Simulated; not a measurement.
## A breaking trace: 1,4-phenylene with amine ends, between Au (111) faces with adatoms

When does the contact break, and what does it conduct before?

Main program and level: unnamed code; DFT PBE, plane waves, PAW; relaxation of a junction, electrodes held but for their tips, in the first sound run; inputs show where later runs differ.

### 1. The structure

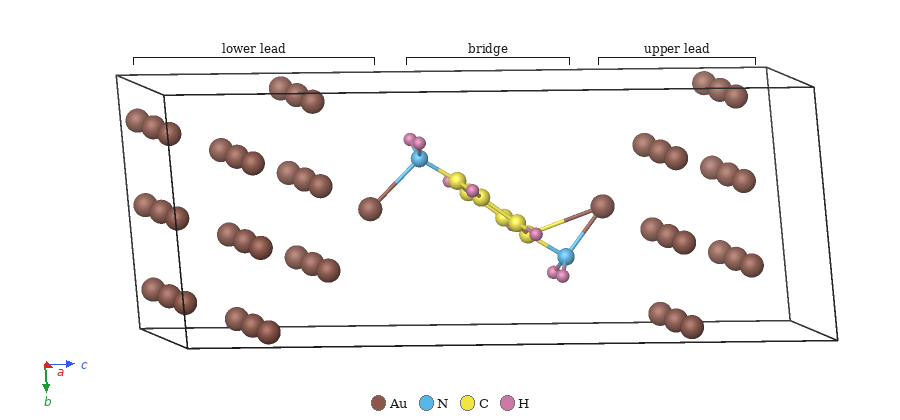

The cell as given, from the side, with the c axis across the page (gold brown, nitrogen blue, carbon yellow, hydrogen pink).

The cell holds 63 atoms: 47 Au, 2 N, 6 C and 8 H. Cell: a = 8.825 Å, b = 8.825 Å, c = 20.656 Å, α = 90.0°, β = 90.0°, γ = 60.0°. Regions: lower lead, 28 atoms (28 Au); bridge, 16 atoms (2 N, 6 C and 8 H); upper lead, 19 atoms (19 Au). The structure is stacked along c, and the current runs across the ab planes.

### 2. Relaxing the junction, displacement -1.2 Å

The bridge and the electrodes' tips relax, while 45 atoms stay at the lead's spacing, so that the ends still repeat as a lead. The trace starts at a displacement of -1.2 Å from the geometry as built.

input.yaml reads:

```yaml
crystal:
  lattice:
    - [8.8246926292, 0.0, 0.0]
    - [4.4123463146, 7.6424079975, 0.0]
    - [0.0, 0.0, 20.6561017437]
  atoms:
    - { symbol: Au, position: [0.833333333, 0.833333333, 0.0] }
    - { symbol: Au, position: [0.833333333, 0.166666667, 0.0] }
    - { symbol: Au, position: [0.833333333, 0.5, 0.0] }
    - { symbol: Au, position: [0.166666667, 0.833333333, 0.0] }
    - { symbol: Au, position: [0.166666667, 0.166666667, 0.0] }
    - { symbol: Au, position: [0.166666667, 0.5, 0.0] }
    - { symbol: Au, position: [0.5, 0.833333333, 0.0] }
    - { symbol: Au, position: [0.5, 0.166666667, 0.0] }
    - { symbol: Au, position: [0.5, 0.5, 0.0] }
    - { symbol: Au, position: [0.944444444, 0.944444444, 0.116274462] }
    - { symbol: Au, position: [0.944444444, 0.277777778, 0.116274462] }
    - { symbol: Au, position: [0.944444444, 0.611111111, 0.116274462] }
    - { symbol: Au, position: [0.277777778, 0.944444444, 0.116274462] }
    - { symbol: Au, position: [0.277777778, 0.277777778, 0.116274462] }
    - { symbol: Au, position: [0.277777778, 0.611111111, 0.116274462] }
    - { symbol: Au, position: [0.611111111, 0.944444444, 0.116274462] }
    - { symbol: Au, position: [0.611111111, 0.277777778, 0.116274462] }
    - { symbol: Au, position: [0.611111111, 0.611111111, 0.116274462] }
    - { symbol: Au, position: [0.055555556, 0.055555556, 0.232548924] }
    - { symbol: Au, position: [0.055555556, 0.388888889, 0.232548924] }
    - { symbol: Au, position: [0.055555556, 0.722222222, 0.232548924] }
    - { symbol: Au, position: [0.388888889, 0.055555556, 0.232548924] }
    - { symbol: Au, position: [0.388888889, 0.388888889, 0.232548924] }
    - { symbol: Au, position: [0.388888889, 0.722222222, 0.232548924] }
    - { symbol: Au, position: [0.722222222, 0.055555556, 0.232548924] }
    - { symbol: Au, position: [0.722222222, 0.388888889, 0.232548924] }
    - { symbol: Au, position: [0.722222222, 0.722222222, 0.232548924] }
    - { symbol: Au, position: [0.5, 0.5, 0.321319436] }
    - { symbol: "N", position: [0.602628075, 0.294681014, 0.396997051] }
    - { symbol: C, position: [0.55600678, 0.387952084, 0.455286904] }
    - { symbol: C, position: [0.662467299, 0.446760889, 0.482111843] }
    - { symbol: C, position: [0.609271724, 0.553184527, 0.537252736] }
    - { symbol: C, position: [0.443992944, 0.612048127, 0.564077822] }
    - { symbol: C, position: [0.337532371, 0.553239471, 0.537252822] }
    - { symbol: C, position: [0.390727975, 0.446815815, 0.482111932] }
    - { symbol: "N", position: [0.397371772, 0.705319067, 0.622367716] }
    - { symbol: H, position: [0.733783158, 0.223414225, 0.38964629] }
    - { symbol: H, position: [0.542698462, 0.223453186, 0.389646201] }
    - { symbol: H, position: [0.789105886, 0.408769068, 0.460823022] }
    - { symbol: H, position: [0.697951756, 0.591133084, 0.558541402] }
    - { symbol: H, position: [0.210893686, 0.591231424, 0.558541562] }
    - { symbol: H, position: [0.302047897, 0.40886743, 0.460823221] }
    - { symbol: H, position: [0.457301417, 0.776546833, 0.610353808] }
    - { symbol: H, position: [0.266216658, 0.776585777, 0.610353823] }
    - { symbol: Au, position: [0.5, 0.5, 0.678680564] }
    - { symbol: Au, position: [0.277777778, 0.277777778, 0.767451076] }
    - { symbol: Au, position: [0.277777778, 0.611111111, 0.767451076] }
    - { symbol: Au, position: [0.277777778, 0.944444444, 0.767451076] }
    - { symbol: Au, position: [0.611111111, 0.277777778, 0.767451076] }
    - { symbol: Au, position: [0.611111111, 0.611111111, 0.767451076] }
    - { symbol: Au, position: [0.611111111, 0.944444444, 0.767451076] }
    - { symbol: Au, position: [0.944444444, 0.277777778, 0.767451076] }
    - { symbol: Au, position: [0.944444444, 0.611111111, 0.767451076] }
    - { symbol: Au, position: [0.944444444, 0.944444444, 0.767451076] }
    - { symbol: Au, position: [0.388888889, 0.388888889, 0.883725538] }
    - { symbol: Au, position: [0.388888889, 0.722222222, 0.883725538] }
    - { symbol: Au, position: [0.388888889, 0.055555556, 0.883725538] }
    - { symbol: Au, position: [0.722222222, 0.388888889, 0.883725538] }
    - { symbol: Au, position: [0.722222222, 0.722222222, 0.883725538] }
    - { symbol: Au, position: [0.722222222, 0.055555556, 0.883725538] }
    - { symbol: Au, position: [0.055555556, 0.388888889, 0.883725538] }
    - { symbol: Au, position: [0.055555556, 0.722222222, 0.883725538] }
    - { symbol: Au, position: [0.055555556, 0.055555556, 0.883725538] }
kpoints:
  mp_grid: { grid: [2, 2, 1] }
scf:
  occupations: { method: fermi_dirac, width: 0.1 }
hamiltonian:
  xc: pbe
relax:
  constraints:
    - { sites: [0, 1, 2, 3, 4, 5, 6, 7, 8, 9, 10, 11, 12, 13, 14, 15, 16, 17, 18, 19, 20, 21, 22, 23, 24, 25, 26, 45, 46, 47, 48, 49, 50, 51, 52, 53, 54, 55, 56, 57, 58, 59, 60, 61, 62] }
  f_tol: 0.05
  max_steps: 45
```

Started as:

```bash
$ dft run input.yaml --threads 16 --pin off --max-ram 61440MiB --backend cuda --events-out ev --progress --plain --runs-dir out --max-vram 78GiB
```

Numbers of over 12 decimals in the logs are rounded to 6 here.

The log of the run:

```text
Engine: dft, aarch64-unknown-linux-gnu
Pseudopotentials: kind: paw
Pseudopotential: Au, paw, valence charge 19, recommended cutoff 420 eV (normal), Au.paw
Pseudopotential: N, paw, valence charge 5, recommended cutoff 420 eV (normal), N.paw
Pseudopotential: C, paw, valence charge 4, recommended cutoff 420 eV (normal), C.paw
Pseudopotential: H, paw, valence charge 1, recommended cutoff 420 eV (normal), H.paw
Functional definition: PBE
  parameter kappa = 0.804
  parameter beta = 0.066725
  exchange = pbe_x(kappa = kappa, mu = beta*pi^2/3)
  correlation = pbe_c(beta = beta)
[...]
Crystal: 63 atoms, lattice volume = 1393.087 Å³
Basis set: ecut = 420 eV, 27183 PW (Γ), exchange–correlation on 120×120×288 points (8 copies of the dense FFT grid, shifted against one another)
Bands: 561, of which v1, the nominal top of the filled ones, is band 468 counted from 1 (467 counted from 0)
Symmetry: 1 space group operations
Space group: P1 (ITA 1), of the structure as read, at distance tolerance 1.1e-4 Å
k-points: 4
Non-local potential: Au, projectors of the file, l = 0: 3, l = 1: 2, l = 2: 2, l = 3: 1
Non-local potential: N, projectors of the file, l = 0: 2, l = 1: 2, l = 2: 1
Non-local potential: C, projectors of the file, l = 0: 2, l = 1: 2, l = 2: 1
Non-local potential: H, projectors of the file, l = 0: 2, l = 1: 1
PAW form: soft (Blöchl's): semilocal exchange-correlation on the pseudo side does not see the compensation charge
PAW one-centre angular grid: Au, 590 points (default); XC on 64 Gauss nodes
PAW one-centre angular grid: N, 110 points (default); XC on 64 Gauss nodes
PAW one-centre angular grid: C, 110 points (default); XC on 64 Gauss nodes
PAW one-centre angular grid: H, 110 points (default); XC on 64 Gauss nodes
Initial density: superposition of atomic densities (neutral atoms: chi_scale 0, normalization atom), corrected by the library's trained network
Initial wavefunctions: pseudopotential atomic-orbital guess
[...]
Functional: x = pbe(κ = 0.804, μ = 0.219515), c = pbe(β = 0.066725)
SCF iter   1: F=—  HF=-620409.216662 eV  |F-HF|=—  |Δ(HF+E_count)|=         —  Δρ=3.80e-3  dr2=9.91e-1  ethr=1.77e-3  ⟨swp⟩=5.2  Hψ=8010  notcnv=0  defer=219
preconditioner: auto → LDOS  [metal: Δε(μ)=0.031 eV  Ē_g=9.100 eV  σ=0.100 eV  W_gap=0.08  n_scr=400 (ndim 8)  ℏωp=23.5 eV  f_vac=0.297  D(μ)=33.23/eV (n_scr^D=198)  β→1.0]
SCF iter   2: F=—  HF=-620409.172503 eV  |F-HF|=—  |Δ(HF+E_count)|=   4.42e-2  Δρ=3.02e-3  dr2=1.83e-1  ethr=1.06e-4  ⟨swp⟩=2.0  Hψ=3812  notcnv=0  defer=257
[...]
SCF iter   7: F=-620409.149417 eV  HF=-620409.149429 eV  |F-HF|=1.20e-5  |Δ(HF+E_count)|=   1.17e-5  Δρ=1.95e-5  dr2=1.50e-5  ethr=6.68e-9  ⟨swp⟩=2.0  Hψ=7200  notcnv=0
SCF 1 converged in 7 iterations: F = -620409.149417 eV  dr2 = 1.50e-5
  greatest PAW one-centre occupation: 1.000 electrons in one spin orbital (limit 2), on the Au atom at site 4 (counted from 0), in its partial waves of l = 0
relax step   1: F+E_penalty+E_count = -620409.14941741 eV  Δ(F+E_penalty+E_count) = +0.000e0 eV  max|allowed force component| = 3.778e0 eV/Å  Δτ_max = 0.0000 Å  (7 SCF iters, dr2 threshold 6.25e-5 eV, accepted)
[...]
preconditioner: auto → LDOS  [metal: Δε(μ)=0.035 eV  Ē_g=9.041 eV  σ=0.100 eV  W_gap=0.09  n_scr=400 (ndim 8)  ℏωp=23.5 eV  f_vac=0.295  D(μ)=32.24/eV (n_scr^D=198)  β→1.0]
[...]
SCF 2 converged in 6 iterations: F = -620410.582775 eV  dr2 = 2.98e-5
  greatest PAW one-centre occupation: 1.000 electrons in one spin orbital (limit 2), on the Au atom at site 23 (counted from 0), in its partial waves of l = 0
relax step   2: F+E_penalty+E_count = -620410.58277520 eV  Δ(F+E_penalty+E_count) = -1.433e0 eV  max|allowed force component| = 2.550e0 eV/Å  Δτ_max = 0.1930 Å  (6 SCF iters, dr2 threshold 1.00e-4 eV, accepted)
[...]
SCF 3 converged in 7 iterations: F = -620411.264010 eV  dr2 = 1.44e-5
relax step   3: F+E_penalty+E_count = -620411.26400997 eV  Δ(F+E_penalty+E_count) = -6.812e-1 eV  max|allowed force component| = 1.404e0 eV/Å  Δτ_max = 0.1939 Å  (7 SCF iters, dr2 threshold 1.00e-4 eV, accepted)
[...]
relax step   4: F+E_penalty+E_count = -620411.44330336 eV  Δ(F+E_penalty+E_count) = -1.793e-1 eV  max|allowed force component| = 4.983e-1 eV/Å  Δτ_max = 0.2000 Å  (6 SCF iters, dr2 threshold 1.00e-4 eV, accepted)
[...]
relax step   7: F+E_penalty+E_count = -620411.57369637 eV  Δ(F+E_penalty+E_count) = -5.298e-2 eV  max|allowed force component| = 7.302e-1 eV/Å  Δτ_max = 0.1962 Å  (6 SCF iters, dr2 threshold 4.68e-5 eV, accepted)
[...]
relax step  10: F+E_penalty+E_count = -620411.83989294 eV  Δ(F+E_penalty+E_count) = -7.905e-2 eV  max|allowed force component| = 4.937e-1 eV/Å  Δτ_max = 0.1940 Å  (7 SCF iters, dr2 threshold 1.00e-4 eV, accepted)
[...]
relax step  13: F+E_penalty+E_count = -620412.02261830 eV  Δ(F+E_penalty+E_count) = -3.661e-2 eV  max|allowed force component| = 6.340e-1 eV/Å  Δτ_max = 0.1947 Å  (6 SCF iters, dr2 threshold 1.00e-4 eV, accepted)
[...]
SCF 15 converged in 6 iterations: F = -620412.041213 eV  dr2 = 4.65e-6
[...]
relax step  16: F+E_penalty+E_count = -620412.04256666 eV  Δ(F+E_penalty+E_count) = -1.354e-3 eV  max|allowed force component| = 2.204e-2 eV/Å  Δτ_max = 0.0252 Å  (8 SCF iters, accepted)
[...]
F+E_penalty+E_count = -620412.04256666 eV   max|allowed force component| = 2.204e-2 eV/Å
  atoms:
    - { symbol: Au, position: [0.833333, 0.833333, 0.0] }
    - { symbol: Au, position: [0.833333, 0.166667, 0.0] }
    - { symbol: Au, position: [0.833333, 0.5, 0.0] }
    - { symbol: Au, position: [0.166666667, 0.833333, 0.0] }
    - { symbol: Au, position: [0.166666667, 0.166667, 0.0] }
    - { symbol: Au, position: [0.166666667, 0.5, 0.0] }
    - { symbol: Au, position: [0.500000, 0.833333, 0.0] }
    - { symbol: Au, position: [0.5, 0.166667, 0.0] }
    - { symbol: Au, position: [0.5, 0.5, 0.0] }
    - { symbol: Au, position: [0.944444, 0.944444, 0.116274462] }
    - { symbol: Au, position: [0.944444, 0.277778, 0.116274462] }
    - { symbol: Au, position: [0.944444, 0.611111, 0.116274462] }
    - { symbol: Au, position: [0.277778, 0.944444, 0.116274462] }
    - { symbol: Au, position: [0.277777778, 0.277778, 0.116274462] }
    - { symbol: Au, position: [0.277777778, 0.611111, 0.116274462] }
    - { symbol: Au, position: [0.611111111, 0.944444, 0.116274462] }
    - { symbol: Au, position: [0.611111111, 0.277778, 0.116274462] }
    - { symbol: Au, position: [0.611111111, 0.611111, 0.116274462] }
    - { symbol: Au, position: [0.055556, 0.055555556, 0.232548924] }
    - { symbol: Au, position: [0.055556, 0.388889, 0.232548924] }
    - { symbol: Au, position: [0.055556, 0.722222, 0.232548924] }
    - { symbol: Au, position: [0.388888889, 0.055555556, 0.232548924] }
    - { symbol: Au, position: [0.388888889, 0.388889, 0.232548924] }
    - { symbol: Au, position: [0.388889, 0.722222, 0.232548924] }
    - { symbol: Au, position: [0.722222, 0.055555556, 0.232548924] }
    - { symbol: Au, position: [0.722222, 0.388889, 0.232548924] }
    - { symbol: Au, position: [0.722222, 0.722222, 0.232548924] }
    - { symbol: Au, position: [0.495939, 0.508119, 0.336199] }
    - { symbol: N, position: [0.571835, 0.356285, 0.431152] }
    - { symbol: C, position: [0.512255, 0.475458, 0.484522] }
    - { symbol: C, position: [0.617481, 0.538630, 0.509352] }
    - { symbol: C, position: [0.551783, 0.671461, 0.555514] }
    - { symbol: C, position: [0.374042, 0.751926, 0.575604] }
    - { symbol: C, position: [0.276714, 0.671533, 0.555496] }
    - { symbol: C, position: [0.343832, 0.538695, 0.509337] }
    - { symbol: N, position: [0.294056, 0.911938, 0.606412] }
    - { symbol: H, position: [0.704721, 0.278417, 0.429792] }
    - { symbol: H, position: [0.516782, 0.278449, 0.429786] }
    - { symbol: H, position: [0.751537, 0.485426, 0.492159] }
    - { symbol: H, position: [0.633186, 0.723396, 0.573170] }
    - { symbol: H, position: [0.143359, 0.723518, 0.573140] }
    - { symbol: H, position: [0.262949, 0.485536, 0.492135] }
    - { symbol: H, position: [0.373708, 0.942695, 0.632074] }
    - { symbol: H, position: [0.183616, 0.942742, 0.632061] }
    - { symbol: Au, position: [0.499027, 0.501973, 0.662906] }
    - { symbol: Au, position: [0.277777778, 0.277778, 0.767451076] }
    - { symbol: Au, position: [0.277777778, 0.611111, 0.767451076] }
    - { symbol: Au, position: [0.277778, 0.944444, 0.767451076] }
    - { symbol: Au, position: [0.611111111, 0.277778, 0.767451076] }
    - { symbol: Au, position: [0.611111111, 0.611111, 0.767451076] }
    - { symbol: Au, position: [0.611111111, 0.944444, 0.767451076] }
    - { symbol: Au, position: [0.944444, 0.277778, 0.767451076] }
    - { symbol: Au, position: [0.944444, 0.611111, 0.767451076] }
    - { symbol: Au, position: [0.944444, 0.944444, 0.767451076] }
    - { symbol: Au, position: [0.388888889, 0.388889, 0.883725538] }
    - { symbol: Au, position: [0.388889, 0.722222, 0.883725538] }
    - { symbol: Au, position: [0.388888889, 0.055555556, 0.883725538] }
    - { symbol: Au, position: [0.722222, 0.388889, 0.883725538] }
    - { symbol: Au, position: [0.722222, 0.722222, 0.883725538] }
    - { symbol: Au, position: [0.722222, 0.055555556, 0.883725538] }
    - { symbol: Au, position: [0.055556, 0.388889, 0.883725538] }
    - { symbol: Au, position: [0.055556, 0.722222, 0.883725538] }
    - { symbol: Au, position: [0.055556, 0.055555556, 0.883725538] }
```

Elapsed: 19 s, on 1 × NVIDIA GB200 with 16 threads of Arm Neoverse V2, shared host; peak memory 1.6 GiB.

This run has no spin polarisation although its electron count is odd.

Relaxation path:

| step | energy less that of the first step (eV) | largest force component (eV/Å) |
| --- | --- | --- |
| 1 | 0.0000 | 3.7781 |
| 2 | -1.4334 | 2.5499 |
| 3 | -2.1146 | 1.4044 |
| 4 | -2.2939 | 0.4983 |
| 5 | -2.3440 | 0.2335 |
| 6 | -2.3713 | 0.4615 |
| 7 | -2.4243 | 0.7302 |
| 8 | -2.5123 | 0.6873 |
| 9 | -2.6114 | 0.7432 |
| 10 | -2.6905 | 0.4937 |
| 11 | -2.7738 | 0.2520 |
| 12 | -2.8366 | 0.8691 |
| 13 | -2.8732 | 0.6340 |
| 14 | -2.8846 | 0.2260 |
| 15 | -2.8918 | 0.0650 |
| 16 | -2.8932 | 0.0220 |

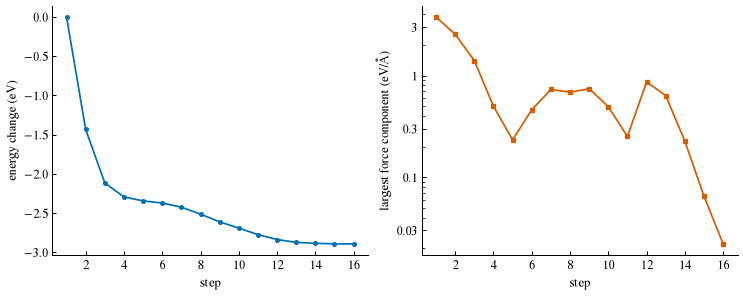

Energy and largest force along the relaxation.

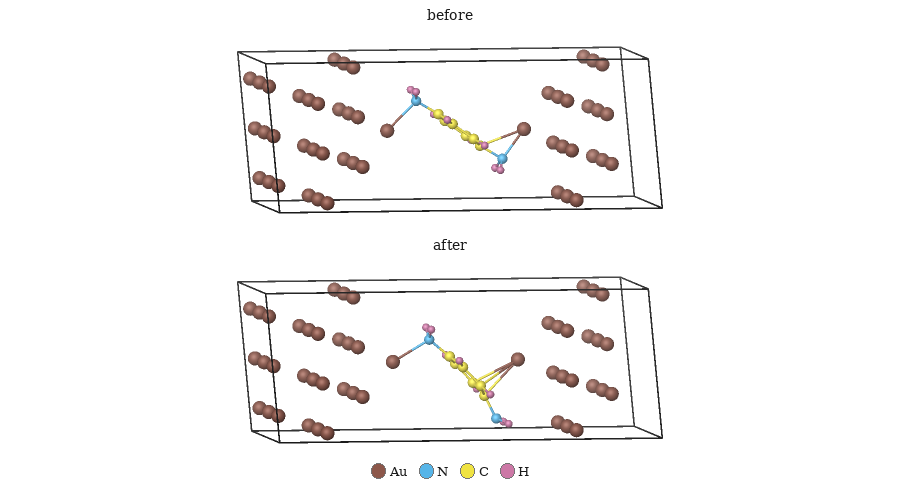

Before and after, at one scale.

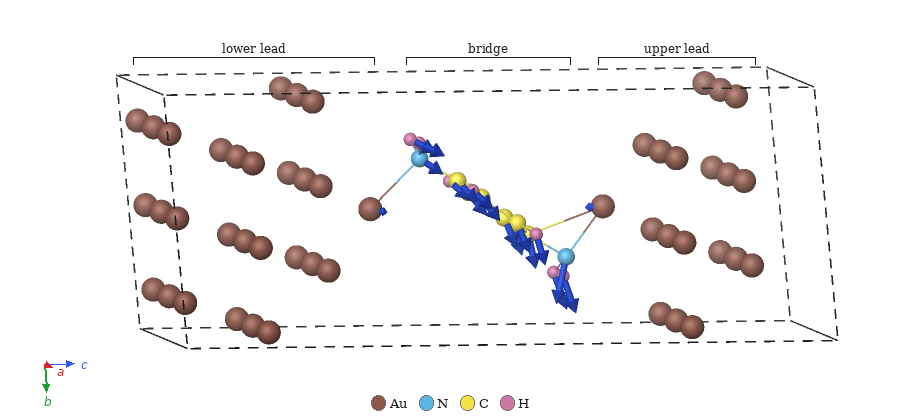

Displacements in the relaxation, scaled; the longest in the cell stands for 1.61 Å.

The atoms that moved most (Å):

| atom | dx | dy | dz | length |
| --- | --- | --- | --- | --- |
| N36 | 0.000 | 1.579 | -0.330 | 1.613 |
| H43 | -0.005 | 1.270 | 0.449 | 1.347 |
| H44 | 0.004 | 1.270 | 0.448 | 1.347 |
| C33 | 0.000 | 1.069 | 0.238 | 1.095 |
| H40 | 0.012 | 1.011 | 0.302 | 1.055 |
| H41 | -0.012 | 1.011 | 0.302 | 1.055 |
| C32 | 0.015 | 0.904 | 0.377 | 0.980 |
| C34 | -0.015 | 0.904 | 0.377 | 0.980 |

This step gave:

```
energy at zero smearing : -620411.5521 eV
```

The largest force component on a free atom ends at 0.022 eV/Å, under the limit of 0.05. 

[end of part 1 of 6]

[Logs are printed without paths, hosts, clocks, repeated set-up lines and the standing remarks that a program may print on its own settings, such as how far it seeks lower states.]

[Hosts, paths, dates, database ids (printed as entryN), source tags and the programs' standing remarks are cut or masked in the printed files.]
